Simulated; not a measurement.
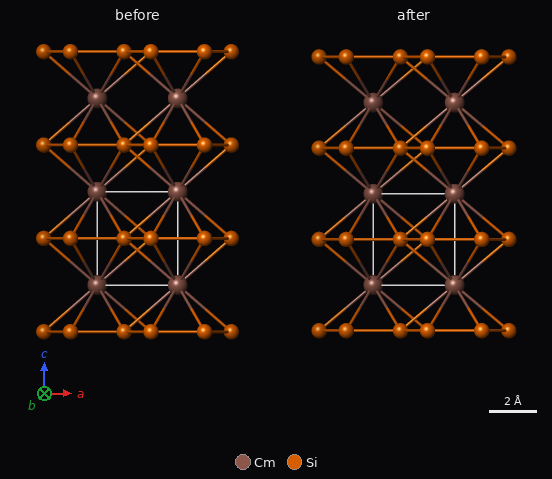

The structure of crystalline CmSi₂ (built on the AlB2 type) (coarse preliminary run) before (left) and after (right) a relaxation, at one scale.

The picture is a ball-and-stick view of the cell of the calculation, repeated 1 × 1 × 2 with one cell outlined, seen along the b axis.

Case: volume 19.029 Å^3/atom.

Level of theory: DFT PBE, scalar-relativistic, plane waves, PAW. Settings: plane-wave cutoff 420 eV; k-point mesh 6 × 6 × 4; occupations gaussian; smearing width 0.05 eV; collinear spin; cell relaxed at fixed volume; force threshold 0.04 eV/Å; at most 40 steps.

### Describe what moved and what it gained.

The atoms keep their places relative to the cell (all moves are under 0.005 Å). The drawn cell changes at constant volume: a = b 4.032 → 4.078 Å (+1.1 %), c 4.055 → 3.964 Å (−2.2 %). Some distances before and after: Si–Si 2.328 → 2.354 Å, Cm–Si 3.087 → 3.078 Å. The space group stays P6/mmm (No. 191). Over 2 accepted moves (3 points after the start) the energy falls by 7.1 meV per cell of the calculation. All forces vanish by symmetry, so only the cell relaxes. The pressure goes from 0.82 to 0.30 GPa. The SCF was repeated once at an unchanged geometry on a basis and grid sized afresh for the cell, which shifted the energy by less than 0.05 meV per cell of the calculation at most. The run may lie on a higher electronic state than the lowest, so the end point isn't shown to be the ground-state structure.

Limits of the set-up: the k-point mesh is coarse for a cell with partly filled bands.

Cost: a run of the PBE fixed-volume relaxation behind this (3 atoms in its input) took 3.9 s on 2 threads of Intel Xeon Platinum 8559C (Emerald Rapids), with a peak memory of 0.44 GiB. The command was `dft run input.yaml --threads 2 --pin off --max-ram 3072MiB --backend cpu --events-out ev --progress --plain --runs-dir out`. The host was shared, so the time is rough. The program was a development build.
